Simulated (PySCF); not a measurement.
**C₄H₁₁B₂FN₂: density, localisation and related maps**

```yaml
atoms:
  - { symbol: B, position_ang: [3.0892, -1.1333, -0.0510] }
  - { symbol: N, position_ang: [1.7625, -0.8238, 0.2488] }
  - { symbol: B, position_ang: [0.9576, 0.3218, -0.1030] }
  - { symbol: N, position_ang: [1.4787, 1.3644, -0.8553] }
  - { symbol: C, position_ang: [-0.5583, 0.3780, 0.4025] }
  - { symbol: C, position_ang: [-1.6231, 1.0699, -0.4830] }
  - { symbol: C, position_ang: [-2.5663, -0.1035, -0.2190] }
  - { symbol: F, position_ang: [-3.1730, -0.6324, -1.3372] }
  - { symbol: C, position_ang: [-1.4016, -0.9204, 0.3411] }
  - { symbol: H, position_ang: [3.5490, -2.1373, 0.3451] }
  - { symbol: H, position_ang: [3.7363, -0.3959, -0.6935] }
  - { symbol: H, position_ang: [1.2637, -1.5061, 0.8029] }
  - { symbol: H, position_ang: [2.4267, 1.3666, -1.1884] }
  - { symbol: H, position_ang: [0.9563, 2.1811, -1.1167] }
  - { symbol: H, position_ang: [-0.6038, 0.7915, 1.4141] }
  - { symbol: H, position_ang: [-1.9756, 2.0501, -0.1691] }
  - { symbol: H, position_ang: [-1.3348, 1.1048, -1.5315] }
  - { symbol: H, position_ang: [-3.3701, 0.1031, 0.4938] }
  - { symbol: H, position_ang: [-1.5885, -1.4427, 1.2772] }
  - { symbol: H, position_ang: [-1.0301, -1.6253, -0.4003] }
```

Geometry: GFN2-xTB.

These are results of PySCF 2.14.0, PBE0/pcSseg-1, SCF density, gas phase, non-relativistic, not measurements.

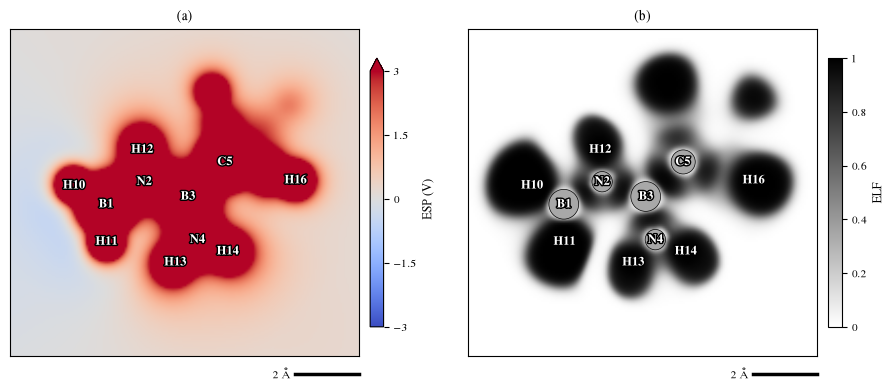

Figure 1. (a) molecular electrostatic potential; (b) electron localisation function on the plane of atoms B3, N2 and H12. Grey discs cover the atomic cores in the ELF map.

### Interpret the plot.

The plane passes through B, N, C and H nuclei. B–N (1.39 Å): the ELF peaks at about 0.95 between the atoms (a polar covalent bond). C–B (1.60 Å): the ELF peaks at about 1 between the atoms; a shared electron pair. N–H (1.00 Å): the ELF climbs to about 1 towards the hydrogen, as it does in any bond to H; a covalent bond by its length. B–N (1.44 Å): the ELF peaks at about 0.95 between the atoms: a polar covalent bond. In this plane, outside the dense part of the molecule, the potential is most negative (−0.5 V) near H10.

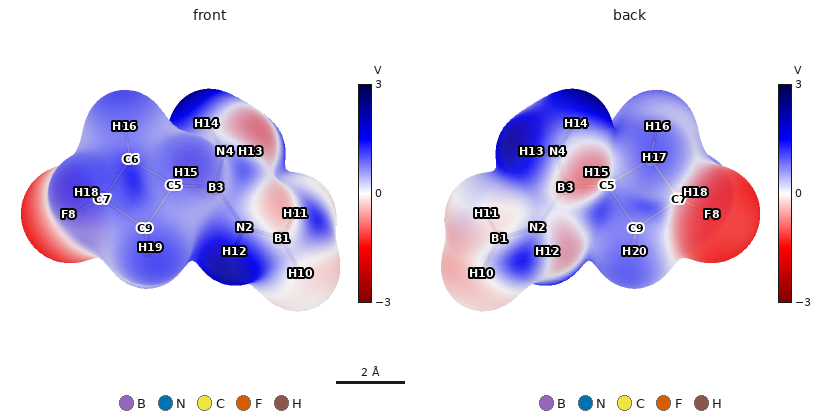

Figure 2. The electrostatic potential painted on the density surface at 0.004 e/bohr³, seen from the front and from behind; the colour scale runs from red (negative) to blue (positive).

### Describe the electrostatic potential map.

The most negative region (about −1.3 V) lies over F8, the most positive (about +2.3 V) over H14.

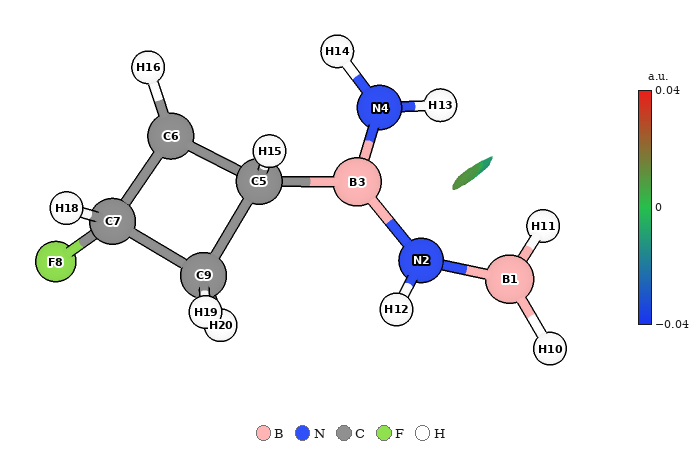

Figure 3. Non-covalent interaction (NCI) plot: the surface where the reduced density gradient is 0.4, for densities under 0.05 a.u., coloured by sign(λ₂)ρ; seen at a tilt.

### What holds or crowds the atoms apart from the covalent bonds?

Near H13, H11 and N4: mostly steric crowding (olive to red).

Time and hardware: the PBE0/pcSseg-1 NMR shielding run behind this (20 atoms in its input) needed 2.2 min of wall time on one thread of Intel Xeon at 2.5 GHz, with a peak memory of 0.93 GiB. The host was shared with other jobs, which can slow a run.
